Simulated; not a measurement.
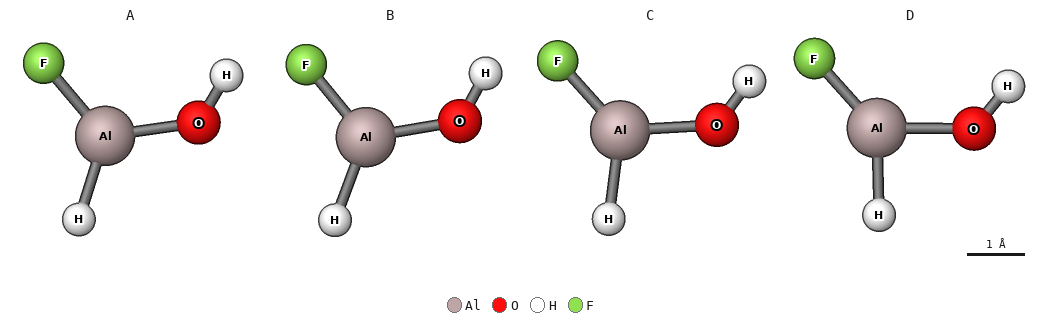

4 geometries from one relaxation of AlH2OF, in shuffled order. Style: ball-and-stick. Shown face on.

The run was meant to prepare an end point of a later path (reaction) calculation, from a guessed geometry; whether the relaxed structure still is that end point isn't judged here.

The calculation used RKS PBE0/def2-SVP. (no spin polarisation; force threshold 0.03 eV/Å; at most 50 steps)

Question: Put them in the order of the run, from the start to the converged end.

Answer: D, C, A, B. They are steps 0, 1, 2, 5, at +12.9 kcal/mol, +4.62 kcal/mol, +3.28 kcal/mol relative to the last. The atom that moves furthest after the best rigid fit is an H atom (0.44 Å). Largest moves by element: H 0.44 Å, F 0.24 Å, Al 0.23 Å, O 0.17 Å. Some distances before and after: Al–O 1.723 → 1.689 Å, Al–H 1.541 → 1.566 Å, Al–F 1.655 → 1.664 Å. Among the angles between lasting bonds that change: O–Al–H 87.9° → 119.9°, H–Al–F 139.7° → 120.3°, O–Al–F 132.4° → 119.8°. The energy falls by 12.9 kcal/mol in 5 geometry steps. Largest force component: 1.4 eV/Å at the start, 0.011 eV/Å at the end. The run took 9.6 s on 1 thread of Intel(R) Xeon(R) Platinum 8259CL CPU @ 2.50GHz (Skylake/Cascade Lake), on a shared host, peak memory 0.14 GiB.
